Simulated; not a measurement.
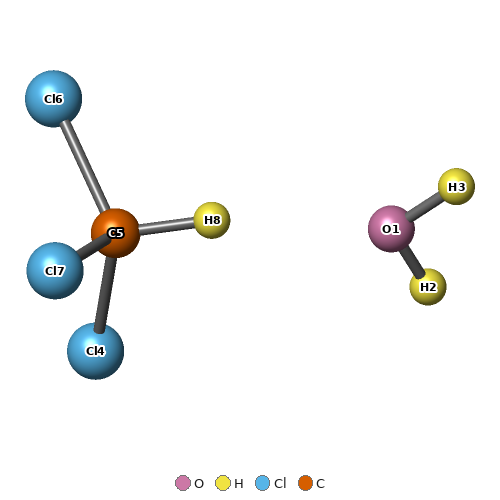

The system is the pair H₂O···CHCl₃; the picture shows the reference structure. The turn is about an axis along (−0.90, −0.43, 0.06) in the frame of the relaxed pair, normal to the line between the partners. Coordinates scanned: (1) distance H8···O1; (2) turn of O1, H2, H3 about its own atom O1. The grid has 15 × 15 points. Points are written as (first, second). Energies are in eV, from the two partners far apart, frozen as in the relaxed pair, each in its own basis (no counterpoise correction). Energies and slopes of some neighbouring points disagree (a jump in structure or state, or too coarse a mesh). The calculation used RKS PBE-D4/def2-SVPD.

Its coordinates:

```xyz
8

O    -0.1265   -0.0125   -1.8682
H     0.2354   -0.8214   -2.2671
H    -0.4412    0.5253   -2.6133
Cl    0.8409   -1.5068    1.4993
C     0.0507    0.0789    1.2442
Cl   -1.5578    0.1235    2.0175
Cl    1.0846    1.4104    1.8320
H    -0.0861    0.2027    0.1558
```

Range: distance H8···O1 from 1.710 to 3.710 Å; turn of O1, H2, H3 about its own atom O1 from −180 to 156°.

What will the energy surface look like?

Answer. The lowest grid point is at (2.056 Å, −12°), −0.24 eV from the two partners far apart, frozen as in the relaxed pair, each in its own basis (no counterpoise correction). Some other grid points that lie below all their computed neighbours, which need not make them true minima: (2.959 Å, −180°) (0.23 eV higher). The highest grid point, (1.710 Å, −132°), lies 2.43 eV above the lowest.

```
second ↓, first →  1.710  1.760  1.841  1.942  2.056  2.183  2.321  2.468  2.624  2.788  2.959  3.137  3.322  3.513  3.710
              156   0.85   0.70   0.52   0.35   0.22   0.12   0.06   0.03   0.01   0.00   0.00   0.00   0.00   0.00   0.00
              132   1.86   1.52   1.09   0.72   0.46   0.28   0.16   0.09   0.05   0.03   0.02   0.01   0.01   0.01   0.01
              108   1.91   1.55   1.11   0.73   0.46   0.27   0.16   0.08   0.04   0.02   0.01   0.00   0.00   0.00   0.00
               84   0.72   0.59   0.41   0.26   0.15   0.07   0.02  −0.01  −0.03  −0.03  −0.03  −0.03  −0.02  −0.02  −0.01
               60   0.14   0.08   0.01  −0.04  −0.08  −0.10  −0.11  −0.11  −0.10  −0.09  −0.08  −0.07  −0.05  −0.04  −0.04
               36  −0.09  −0.12  −0.15  −0.18  −0.19  −0.19  −0.18  −0.17  −0.15  −0.13  −0.11  −0.09  −0.08  −0.06  −0.05
               12  −0.15  −0.18  −0.21  −0.23  −0.23  −0.23  −0.21  −0.19  −0.17  −0.15  −0.12  −0.10  −0.09  −0.07  −0.06
              −12  −0.15  −0.18  −0.21  −0.23  −0.24  −0.23  −0.21  −0.19  −0.17  −0.15  −0.12  −0.10  −0.09  −0.07  −0.06
              −36  −0.10  −0.13  −0.17  −0.19  −0.20  −0.20  −0.19  −0.17  −0.15  −0.13  −0.11  −0.09  −0.08  −0.06  −0.05
              −60   0.02  −0.02  −0.07  −0.10  −0.13  −0.13  −0.13  −0.13  −0.11  −0.10  −0.08  −0.07  −0.06  −0.05  −0.04
              −84   0.32   0.25   0.16   0.08   0.02  −0.02  −0.04  −0.05  −0.05  −0.05  −0.04  −0.04  −0.03  −0.02  −0.02
             −108   1.05   0.87   0.63   0.42   0.27   0.16   0.09   0.04   0.02   0.01   0.00   0.00   0.00   0.00   0.00
             −132   2.20   1.77   1.26   0.83   0.52   0.32   0.19   0.11   0.06   0.04   0.02   0.02   0.01   0.01   0.01
             −156   1.47   1.21   0.88   0.60   0.38   0.23   0.13   0.08   0.04   0.02   0.02   0.01   0.01   0.01   0.01
             −180   0.73   0.60   0.44   0.29   0.18   0.10   0.04   0.01   0.00  −0.01  −0.01  −0.01   0.00   0.00   0.00
```

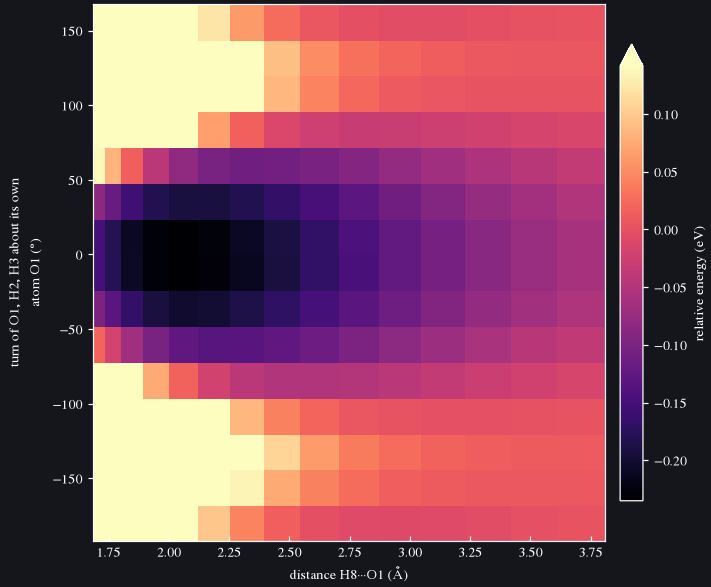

The picture shows one coloured cell a grid point, one colour for all values above the top of the scale.

Each point was launched as `dft run input.yaml --threads 1 --pin off --max-ram 2560MiB --backend cpu --events-out ev --progress --plain --runs-dir out`. Time for the 225 points that were run: 40 min on 1 thread of Arm Neoverse N1, on a shared host.
